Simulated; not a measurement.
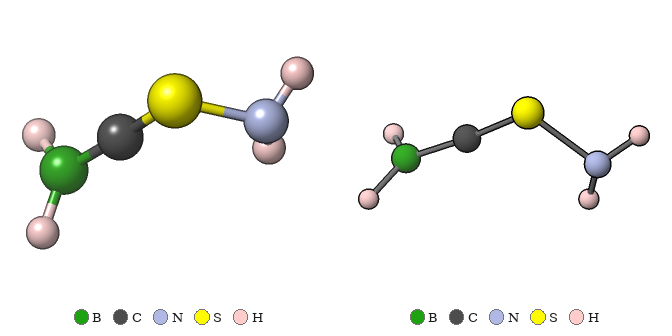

Figure made from data computed with an electronic-structure code.

Both panels show the same species.

Describe the molecule.

Formula CH4BNS. Coordination: 1 B trigonal planar; 1 C linear; 1 N trigonal pyramidal; 1 S bent.

The PBE0-D4/def2-TZVP run behind this (8 atoms in its input) took 34 s of wall time on 2 threads of Arm Neoverse V2. The host was shared, and the program was a development build.
